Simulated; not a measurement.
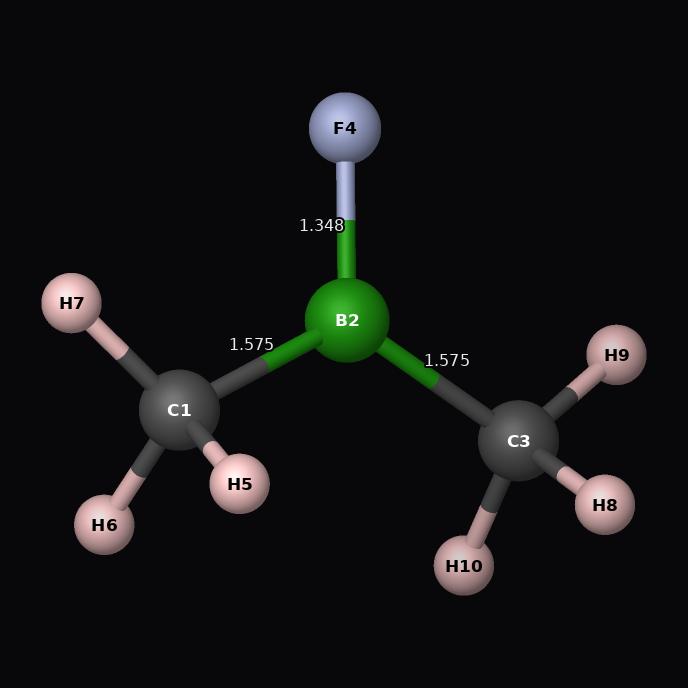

Bond lengths are marked in Å; every bond is drawn as one stick. The geometry was computed by an optimisation with PBE-D4/def2-SVP. No frequency run is at hand to confirm it as a minimum.

**Assign a bond order to each marked bond.**

C1–B2 single; B2–C3 single; B2–F4 single.

**Give the structure as SMILES.**

CB(C)F

Cost: the run behind this (10 atoms in its input) took 20 s (wall time) on 4 threads (processor not recorded). The program was a development build.
